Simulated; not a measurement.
## Geometry relaxation, with input and output: BSiH₄ClF₂ (part 2 of 2)

BSiH₄ClF₂; RKS B3LYP-D4/6-31G*. The input holds or restrains some coordinates. It belongs to a series of runs on one base structure; here: pulled along the bonds that form and break, towards end B.

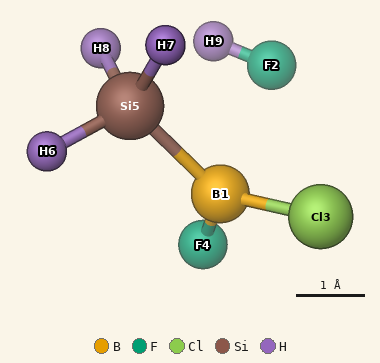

*The geometry at step 13 of the log (ball-and-stick view, seen at a tilt; atoms are numbered from 1 in the order of the input).*

## Trajectory as extended XYZ, continued
```
9
Properties=species:S:1:pos:R:3:forces:R:3 step=7 energy=-26577.52172
B     0.0730   -0.5284   -0.3367    0.2351   0.7608  -0.2778
F     0.1687    0.4588    1.9869    0.0245  -0.2082   0.0792
Cl    1.4844    0.4468   -0.8385   -0.2322  -0.0282  -0.0940
F    -1.1316   -0.0960   -0.6493   -0.0217   0.0572   0.0095
Si    0.4107   -2.3047    0.4750   -0.0783  -1.0053   0.1386
H    -0.3644   -3.3902   -0.2392    0.0687   0.2865   0.3999
H     1.8458   -2.6574    0.3399    0.0292   0.0204   0.1591
H     0.0578   -2.2640    1.9613    0.0778  -0.1413  -0.4828
H     0.3603   -0.3867    2.3580   -0.1029   0.2580   0.0683
9
Properties=species:S:1:pos:R:3:forces:R:3 step=8 energy=-26577.56906
B     0.1193   -0.4992   -0.3486   -0.1633   0.6790  -0.3759
F     0.1102    0.3906    2.0120    0.0435   0.2529  -0.1111
Cl    1.4855    0.4050   -1.0340   -0.0476   0.0640   0.0102
F    -1.0973   -0.0288   -0.5639    0.0828  -0.0276   0.0514
Si    0.4377   -2.2761    0.4654    0.0828  -0.9207   0.2492
H    -0.3693   -3.3504   -0.1929    0.0175   0.1148   0.1191
H     1.8692   -2.6560    0.3875    0.0361   0.0074   0.0354
H     0.0725   -2.2636    1.9295   -0.0035  -0.0380  -0.1685
H     0.2768   -0.4432    2.4024   -0.0483  -0.1318   0.1902
9
Properties=species:S:1:pos:R:3:forces:R:3 step=9 energy=-26577.57459
B     0.1299   -0.5031   -0.3449   -0.1479   0.7373  -0.2983
F     0.1183    0.4061    2.0051    0.0376   0.4759  -0.2094
Cl    1.4827    0.4010   -1.0527   -0.0221   0.0461  -0.0141
F    -1.0862   -0.0154   -0.5133    0.0242  -0.0464  -0.0077
Si    0.4479   -2.2823    0.4634    0.1321  -0.8908   0.2270
H    -0.3709   -3.3454   -0.1904    0.0016   0.0639   0.0811
H     1.8781   -2.6686    0.3860    0.0214   0.0046   0.0259
H     0.0828   -2.2743    1.9247   -0.0185  -0.0090  -0.1152
H     0.2222   -0.4397    2.3794   -0.0282  -0.3817   0.3108
9
Properties=species:S:1:pos:R:3:forces:R:3 step=10 energy=-26577.53885 accepted=F
B     0.1442   -0.4991   -0.3357   -0.0867   0.7341  -0.3802
F     0.2635    0.4204    2.0078   -0.4881  -2.0136   0.8042
Cl    1.4597    0.4084   -1.1071   -0.0199   0.0058   0.0152
F    -1.0803   -0.0214   -0.4697   -0.0448  -0.0070   0.0411
Si    0.4702   -2.2806    0.4621    0.1849  -0.8251   0.1776
H    -0.3668   -3.3355   -0.1789    0.0164   0.0451   0.0293
H     1.8990   -2.6773    0.3879   -0.0202   0.0165   0.0479
H     0.0860   -2.2686    1.9122   -0.0462  -0.0113   0.0297
H     0.0291   -0.4681    2.3789    0.5047   2.0555  -0.7649
9
Properties=species:S:1:pos:R:3:forces:R:3 step=11 energy=-26577.59209
B     0.1377   -0.5013   -0.3446   -0.1134   0.7410  -0.3536
F     0.2158    0.4021    2.0056    0.0903   0.2186  -0.1011
Cl    1.4563    0.4248   -1.0888   -0.0395   0.0012   0.0123
F    -1.0910   -0.0369   -0.4878   -0.0080   0.0036   0.0073
Si    0.4602   -2.2784    0.4605    0.1800  -0.8656   0.2310
H    -0.3616   -3.3342   -0.1937    0.0087   0.0153   0.0052
H     1.8910   -2.6731    0.4252   -0.0118   0.0179   0.0158
H     0.0456   -2.2707    1.9028   -0.0216   0.0040   0.0015
H     0.1508   -0.4540    2.3783   -0.0846  -0.1361   0.1817
9
Properties=species:S:1:pos:R:3:forces:R:3 step=12 energy=-26577.60398
B     0.1333   -0.5029   -0.3491   -0.1674   0.7948  -0.3553
F     0.3137    0.3823    2.0032    0.0974   0.1396  -0.0624
Cl    1.4261    0.4301   -1.1302   -0.0535  -0.0420   0.0205
F    -1.1011   -0.0361   -0.4540    0.0562  -0.0227   0.0129
Si    0.4605   -2.2753    0.4631    0.1780  -0.8392   0.2121
H    -0.3232   -3.3391   -0.2230    0.0183  -0.0016  -0.0161
H     1.8970   -2.6495    0.4868   -0.0154   0.0210   0.0170
H    -0.0222   -2.2764    1.8823   -0.0215   0.0073   0.0285
H     0.1204   -0.4548    2.3784   -0.0922  -0.0572   0.1429
9
Properties=species:S:1:pos:R:3:forces:R:3 step=13 energy=-26577.62324
B     0.1102   -0.5008   -0.3487   -0.1572   0.7120  -0.3474
F     0.4586    0.3433    2.0003    0.1248   0.1336  -0.0677
Cl    1.3754    0.3966   -1.2086   -0.0395  -0.0118   0.0021
F    -1.1182   -0.0074   -0.3820    0.0446   0.0001   0.0037
Si    0.4478   -2.2703    0.4652    0.1492  -0.7909   0.2649
H    -0.2208   -3.3625   -0.2950    0.0190   0.0049  -0.0144
H     1.8927   -2.5768    0.6112   -0.0133   0.0187   0.0094
H    -0.1604   -2.2995    1.8374   -0.0011  -0.0017  -0.0052
H     0.1193   -0.4444    2.3775   -0.1264  -0.0650   0.1546
9
Properties=species:S:1:pos:R:3:forces:R:3 step=14 energy=-26577.62817
B     0.0944   -0.5005   -0.3415   -0.1731   0.7352  -0.3129
F     0.5312    0.3370    1.9927    0.2226   0.2732  -0.1561
Cl    1.3462    0.3680   -1.2472   -0.0109  -0.0116  -0.0161
F    -1.1235    0.0204   -0.3409    0.0377  -0.0283   0.0114
Si    0.4367   -2.2681    0.4745    0.1531  -0.8294   0.2666
H    -0.1567   -3.3612   -0.3412   -0.0004  -0.0229  -0.0384
H     1.8802   -2.5386    0.6797    0.0178   0.0271  -0.0032
H    -0.2266   -2.3637    1.8181   -0.0033   0.0840  -0.0195
H     0.1227   -0.4150    2.3633   -0.2435  -0.2272   0.2682
9
Properties=species:S:1:pos:R:3:forces:R:3 step=15 energy=-26577.59124 accepted=F
B     0.0846   -0.4950   -0.3442   -0.1324   0.6205  -0.4322
F     0.6846    0.2119    2.0110   -1.4144  -1.2229   0.7190
Cl    1.3043    0.3330   -1.3329   -0.0582   0.0073   0.0371
F    -1.1247    0.0470   -0.2912    0.0779   0.0239   0.0476
Si    0.4389   -2.2550    0.4813    0.1911  -0.7205   0.2942
H    -0.0912   -3.3641   -0.3667    0.0191   0.0274   0.0693
H     1.8866   -2.4731    0.7408   -0.0849  -0.0115  -0.0094
H    -0.2820   -2.3174    1.8011    0.0048  -0.0700  -0.0986
H     0.0035   -0.4091    2.3581    1.3970   1.3458  -0.6270
9
Properties=species:S:1:pos:R:3:forces:R:3 step=16 energy=-26577.63755
B     0.0909   -0.4995   -0.3430   -0.1316   0.6489  -0.3788
F     0.6027    0.2725    2.0041   -0.1642  -0.2270   0.1291
Cl    1.3282    0.3534   -1.2836   -0.0184   0.0120  -0.0025
F    -1.1242    0.0275   -0.3206    0.0211   0.0167   0.0339
Si    0.4391   -2.2635    0.4770    0.1663  -0.7334   0.2598
H    -0.1310   -3.3638   -0.3512    0.0095  -0.0024   0.0300
H     1.8858   -2.5086    0.7012   -0.0291  -0.0001   0.0070
H    -0.2482   -2.3235    1.8117   -0.0034  -0.0334  -0.0495
H     0.0613   -0.4163    2.3618    0.1497   0.3187  -0.0289
9
Properties=species:S:1:pos:R:3:forces:R:3 step=17 energy=-26577.62864
B     0.0743   -0.5004   -0.3593   -0.1222   0.8037  -0.3727
F     0.6616    0.1957    1.9903    0.2868   0.3273  -0.0947
Cl    1.2924    0.3231   -1.3519   -0.0278   0.0064  -0.0126
F    -1.1224    0.0617   -0.2817   -0.0034   0.0055  -0.0092
Si    0.4330   -2.2381    0.4842    0.1480  -0.9966   0.2381
H    -0.0554   -3.3587   -0.3694    0.0113  -0.0077   0.0023
H     1.8694   -2.4534    0.7829    0.0037   0.0205  -0.0012
H    -0.3280   -2.3384    1.7710   -0.0093   0.0074   0.0098
H     0.0798   -0.4132    2.3914   -0.2872  -0.1665   0.2403
9
Properties=species:S:1:pos:R:3:forces:R:3 step=18 energy=-26577.64106
B     0.0765   -0.4958   -0.3467   -0.1462   0.6473  -0.3783
F     0.6734    0.2135    1.9985    0.2607   0.2803  -0.1078
Cl    1.2875    0.3235   -1.3491   -0.0026   0.0137  -0.0035
F    -1.1205    0.0671   -0.2678    0.0201  -0.0003   0.0271
Si    0.4308   -2.2533    0.4819    0.1552  -0.7794   0.2308
H    -0.0509   -3.3714   -0.3766    0.0047  -0.0043  -0.0075
H     1.8687   -2.4543    0.7860   -0.0088  -0.0038  -0.0057
H    -0.3321   -2.3517    1.7683   -0.0029  -0.0013   0.0044
H     0.0713   -0.3993    2.3629   -0.2802  -0.1522   0.2406
```

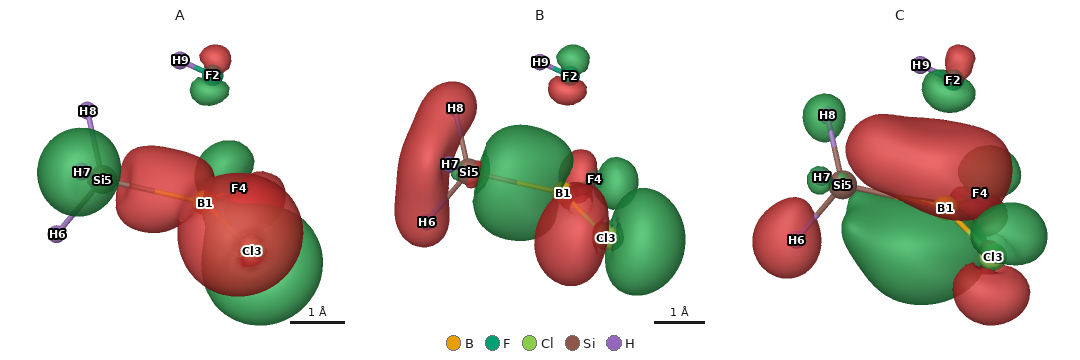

*Three frontier orbitals at ±0.1 Å⁻³ᐟ² (green and red are the two phases).*

A is the HOMO−1 (−9.20 eV). B is the HOMO (−8.26 eV). It lies mainly on Cl3 (40 %), Si5 (25 %) and B1 (20 %). C is the LUMO (−1.19 eV). Its weight (Hirshfeld) is mainly on B1 (45 %), Si5 (20 %), Cl3 (15 %) and F4 (10 %). The HOMO–LUMO gap is 7.07 eV between the orbital energies.

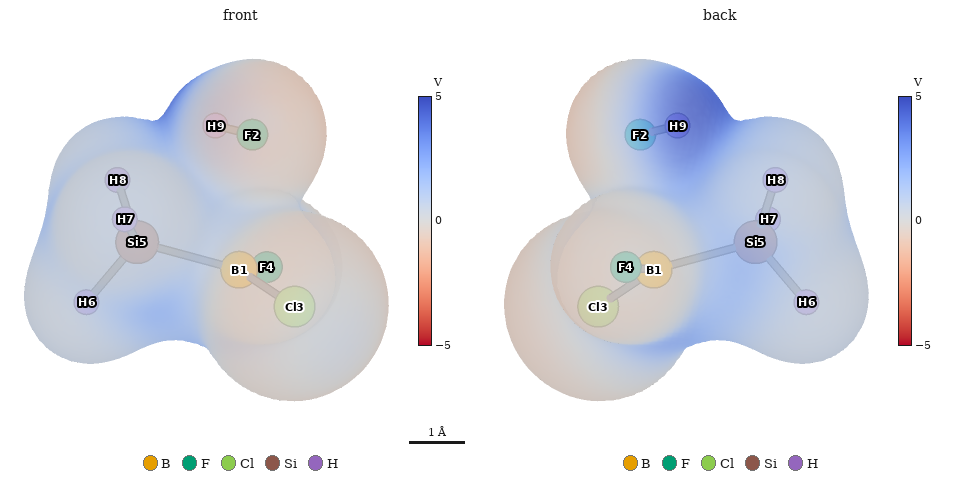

*The electrostatic potential painted on the density surface at 0.004 e/bohr³, seen at a tilt and from behind; red is negative and blue positive.*

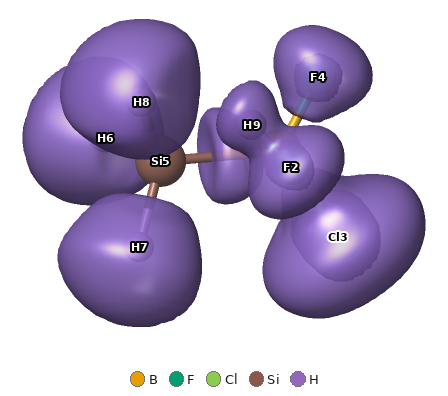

*Isosurface of the electron localisation function at 0.75 (purple), seen from the side. Core shells and regions of very low density are left out.*

Profiles from the grid: B1···F2 (2.52 Å): the ELF is only about 0.05 between them. B–F (1.33 Å): the ELF peaks at about 0.90 between the atoms (a shared but strongly polarised pair).

The run was set up as follows.

## Input
```yaml
crystal:
  periodic: [false, false, false]
  atoms:
    - { symbol: B, position_ang: [0.0, 0.0, 0.0] }
    - { symbol: F, position_ang: [0.0, 0.0, 1.67] }
    - { symbol: Cl, position_ang: [1.6108, 0.0, -0.93] }
    - { symbol: F, position_ang: [-1.1431, 0.0, -0.66] }
    - { symbol: Si, position_ang: [0.4732, -2.0821, 0.7095] }
    - { symbol: H, position_ang: [-0.4416, -3.0308, 0.0812] }
    - { symbol: H, position_ang: [1.847, -2.4197, 0.3481] }
    - { symbol: H, position_ang: [0.3219, -2.1489, 2.1601] }
    - { symbol: H, position_ang: [0.2364, -1.0402, 1.6785] }
basis:
  gaussian: { orbitals: "6-31G*" }
hamiltonian:
  xc: b3lyp
  dispersion: d4
relax:
  f_tol: 0.15
  max_steps: 25
  restrain:
    - { distance: [0, 4], at: 1.95, k: 30.0 }
    - { distance: [8, 1], at: 0.92, k: 30.0 }
    - { distance: [0, 1], at: 2.52, k: 30.0 }
    - { distance: [8, 4], at: 2.66, k: 30.0 }
output:
  orbitals: {}
```

Command:
```bash
dft run input.yaml --threads 2 --pin off --max-ram 3072MiB --backend cpu --events-out ev --progress --plain --runs-dir out
```

## Key numbers

```csv
quantity,value
outcome,converged under the restraints of the input
total energy,−26577.6413 eV
mean-field energy,−26577.3327 eV
"largest force (length of the vector) at the end, held atoms and coordinates included",0.828 eV/Å
hardware,"2 threads of Intel Xeon @ 2.50GHz (Skylake/Cascade Lake), 32 GiB of memory available, shared host"
wall time,61 s (CPU time 1.9 min)
peak memory,0.21 GiB
```
